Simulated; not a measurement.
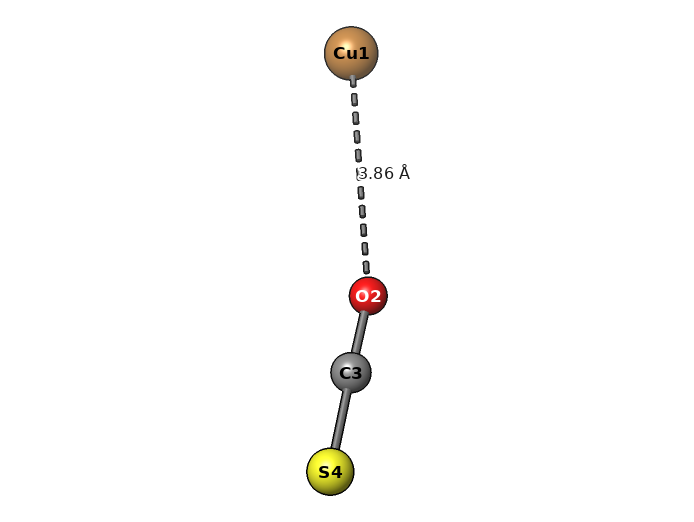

Two molecules or ions; the broken line marks their closest contact (measured against van der Waals radii). The species has charge +1 and is a spin singlet. Geometry: a pair of rigid molecules at a changed separation. Program: an electronic-structure code.

Q: Which two species are they?

A: Cu and COS (`O=C=S.[Cu+]`).

Give the counterpoise-corrected interaction energy (kJ/mol, monomers kept as in the pair) with ωB97M-V/def2-TZVPPD.

| level | interaction energy (kJ/mol) |
| --- | --- |
| ωB97M-V/def2-TZVPPD | −25.8 |

Run times: 3 timed runs behind this (wB97M-V/def2-TZVPPD) needed 1.7 to 2.7 s of wall time each, on 4 threads of Intel Xeon 6975P-C. The hosts were shared, and the program was a development build.
